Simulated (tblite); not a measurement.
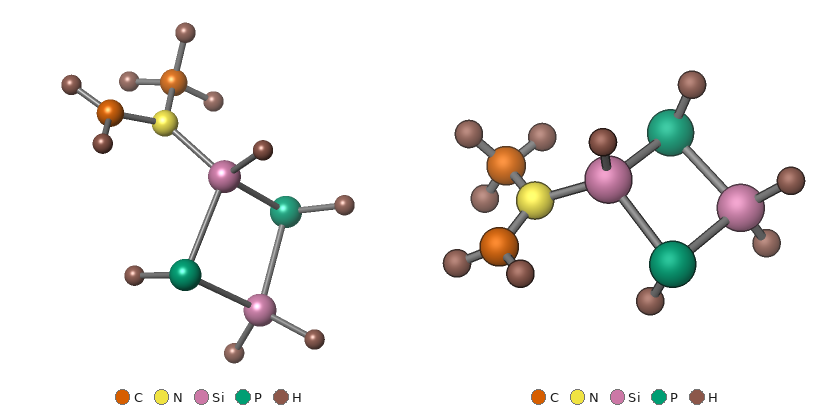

The same structure drawn twice, from different directions.

Charge 0, doublet. The computed structure is the end point of a GFN2-xTB optimisation. A GFN2-xTB frequency run at this geometry shows a minimum.

> What is the molecular formula?

C2H10NP2Si2, 17 atoms: 2 carbon, 10 hydrogen, 1 nitrogen, 2 phosphorus and 2 silicon.

> Describe its rings.

Independent rings (smallest set): 1 of 4 members.

Timing: the GFN2-xTB harmonic vibrations run behind this (17 atoms in its input) needed 1.1 s on one thread of Intel Xeon at 2.6 GHz, with a peak memory of 0.18 GiB. The host was shared, so the time is rough.
